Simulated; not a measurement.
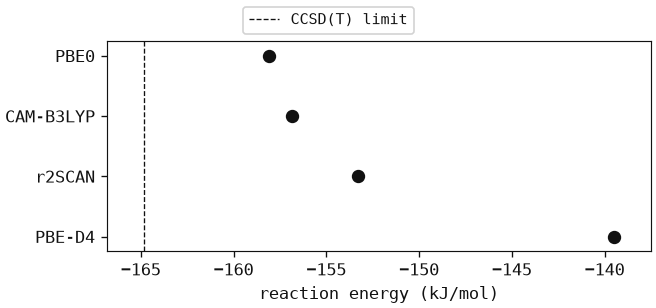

Electronic reaction energy of C₂H₃FOZn ([F][Zn][CH]1CO1) + HBr (Br) → ZnBrF ([F][Zn][Br]) + C₂H₄O (C1CO1) (SMILES in brackets) at several levels (functionals in def2-TZVPP unless a basis is named), isolated molecules at PBE0-D4 triple-zeta geometries, minima by their frequencies, no zero-point or thermal terms. The line is frozen-core CCSD(T) at the basis limit (MP2 extrapolated from triple and quadruple zeta, plus CCSD(T) less MP2 in a smaller set). Choice of cores on heavy atoms: Zn/Cu 3s3p. No dispersion term is added to PBE0, CAM-B3LYP and r2SCAN. The limit lies 12.0 kJ/mol from CCSD(T)/def2-TZVPP, so the line itself is uncertain by a part of that.

**What range do the values span, the line included?**

From −164.8 kJ/mol (CCSD(T) limit) to −139.5 kJ/mol (PBE-D4).

**What do zero-point energy and temperature add?**

Zero-point change 13.5 kJ/mol; at 298.15 K and 1 bar the CCSD(T) limit plus thermal terms gives an enthalpy of reaction of −153.2 and a free energy of −152.7 kJ/mol (harmonic PBE0-D4 modes, ideal gas).

Known limits of this run: no scalar relativity up to krypton; outer-core shells are correlated without core-valence functions, which makes the correlated values less sure; one conformer of each flexible molecule.
